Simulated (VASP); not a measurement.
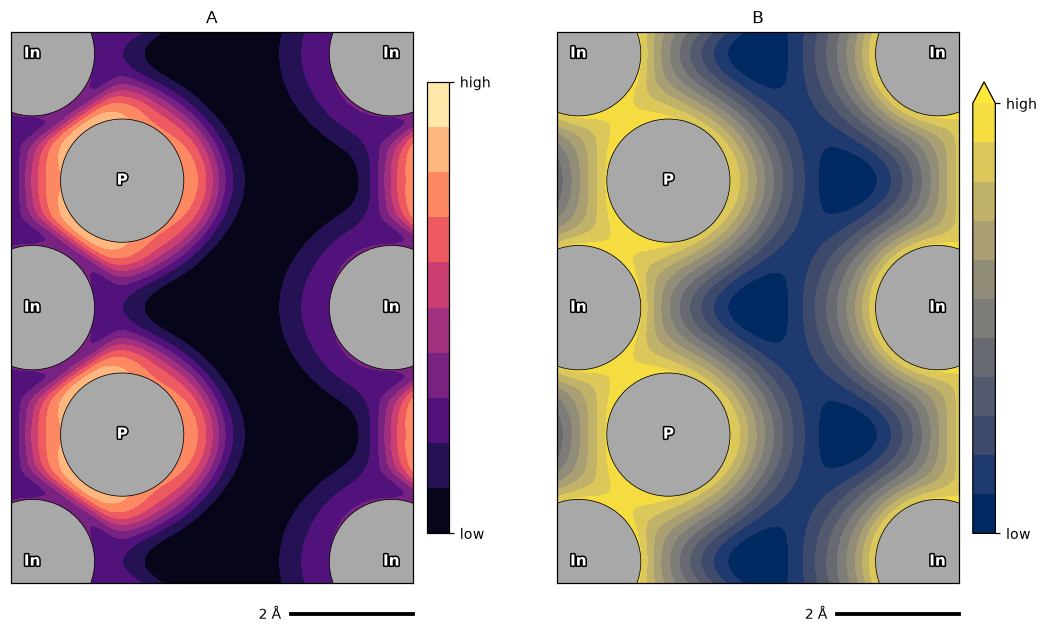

InP: 2 fields on the (011) plane of the conventional cell, with unlabelled colour scales. Grey discs cover the atomic cores.

Space group F-43m; a generated structure, not necessarily the stable one.

Computed with Kohn-Sham DFT of a periodic cell, PBEsol, VASP PAW PBE potentials, recommended (VASP 6.6.1).

**Which field does each panel show? The fields are: electron localisation function and valence pseudo-density.**

Panel A: electron localisation function. Panel B: valence pseudo-density. From the grid: In–P (2.55 Å): ρ is about 0.45 e/Å³ halfway; the ELF peaks at about 0.90 in the valence shell of P, 0.9 Å from its nucleus, and is about 0.55 at the midpoint.

Time and hardware: the PBEsol single point behind this (2 atoms in its input) took 16 s on one MPI rank of Intel Xeon Platinum 8559C (Emerald Rapids). Command: `mpirun -np 1 vasp_std > vasp.out`. The host was shared with other jobs.
